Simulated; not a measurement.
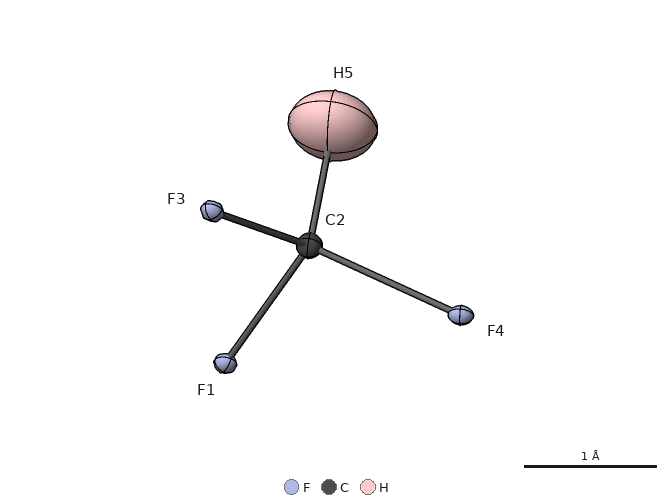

Displacement ellipsoids at the 50 % level, enlarged 2 times, from the internal vibrations of the free molecule (harmonic, no overall translation or rotation; no half-axis is drawn under 0.075 Å). Vibrations computed with RKS PBE0-D4/def2-TZVP. Temperature: 298 K.

**Which atom has the largest mean-square displacement?**

H5, with U_eq = 0.0101 Å².

**Does H5 move more along its bond or across it?**

Across it: the root-mean-square amplitude is 0.078 Å along the bond and up to 0.110 Å across, since bending and torsion are softer than stretching.

List U_eq and the three principal root-mean-square amplitudes for each kind of atom.

```csv
atom,U_eq (Å²),rms amplitudes (Å)
"F1, F3, F4",0.00063,"0.010, 0.028, 0.031"
C2,0.0011,"0.032, 0.032, 0.033"
H5,0.0101,"0.078, 0.110, 0.110"
```

A run of the PBE0-D4/def2-TZVP vibrational analysis behind this (5 atoms in its input) needed 11 s of wall time on 4 threads of Arm Neoverse V2. The host was shared, so the time is rough. The program was a development build.
